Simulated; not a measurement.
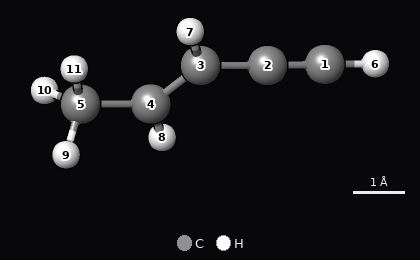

*The input geometry (ball-and-stick view, seen at a tilt; atoms are numbered from 1 in the order of the input).*

Bond lengths as drawn: C–C 1.20 to 1.49 Å and C–H 1.06 to 1.09 Å.

**Run report: C$_{5}$H$_{6}$ (charge +1), single-point calculation**

- system: C$_{5}$H$_{6}$ (3-Penten-1-yne, (E)-), charge +1, multiplicity 2
- method: PBE0/cc-pVDZ, UKS

The geometry is that of the parent species in another charge or spin state. The geometry comes from this level: PBE0-D4/def2-TZVP.

## Input
```yaml
crystal:
  periodic: [false, false, false]
  atoms:
    - {symbol: C, position_ang: [-1.430580, 1.967920, 1.820770]}
    - {symbol: C, position_ang: [-0.880380, 1.050040, 1.269840]}
    - {symbol: C, position_ang: [-0.237650, -0.051550, 0.653260]}
    - {symbol: C, position_ang: [0.244930, -0.035310, -0.591380]}
    - {symbol: C, position_ang: [0.919890, -1.185510, -1.244790]}
    - {symbol: H, position_ang: [-1.915870, 2.784250, 2.300450]}
    - {symbol: H, position_ang: [-0.144620, -0.954560, 1.253180]}
    - {symbol: H, position_ang: [0.141670, 0.876790, -1.173860]}
    - {symbol: H, position_ang: [1.937350, -0.919480, -1.549220]}
    - {symbol: H, position_ang: [0.391050, -1.481870, -2.156470]}
    - {symbol: H, position_ang: [0.974220, -2.050710, -0.581790]}
basis:
  gaussian:
    orbitals: cc-pVDZ
total_charge: 1
magnetization:
  spin_polarized: true
  initial_magnetization: 1
hamiltonian:
  xc: pbe0
accuracy: high
output: {orbitals: {seedname: orbitals}}
```

Hardware: 1 thread of Arm Neoverse V1, 24 GiB of memory available, shared host.

Run as:
```bash
dft run in.yaml --threads 1 --pin off --max-ram 3480MiB --events-out events.jsonl --progress --plain --runs-dir runs
```

## The program's output
```
Functional definition: PBE0
  name "PBE0"
  parameter a = 0.25
  parameter kappa = 0.804
  parameter beta = 0.06672455060314922
  exchange = (1 - a)*pbe_x(kappa = kappa, mu = beta*pi^2/3) + a*exact_x
  correlation = pbe_c(beta = beta)
2328 factors; integrals over basis functions are off by at most 7.7e-9 eV
mean field evaluation 1: about -5257.1162 eV, gradient 3.8e1 eV
mean field evaluation 2: about -5256.0495 eV, gradient 4.1e1 eV
mean field evaluation 4: about -5265.0152 eV, gradient 2.1e0 eV
mean field evaluation 8: about -5265.3358 eV, gradient 3.0e-1 eV
mean field evaluation 16: about -5265.3375 eV, gradient 3.0e-3 eV
mean field evaluation 32: about -5265.3375 eV, gradient 4.1e-8 eV
mean field -5265.33754948 eV, -193.4975859695 hartree, gradient 4.1e-8 eV, S^2 0.765033; 2 other end points of the search recorded, 0 dependent functions left out
reference -5265.33755208 eV, -193.4975860650 hartree; 18, 17 occupied and 82, 83 virtual orbitals, 2328 factors
Total energy: -5265.33755208 eV, -193.4975860650 hartree
```

## Key numbers

- outcome: converged
- total energy: −193.497586 hartree
- basis functions: 100
- ⟨S²⟩: 0.765
- SCF solution under orbital rotations: stable
- HOMO (either spin): −13.82 eV
- LUMO (either spin): −10.83 eV
- wall time: 19 s
- peak memory: 0.46 GiB
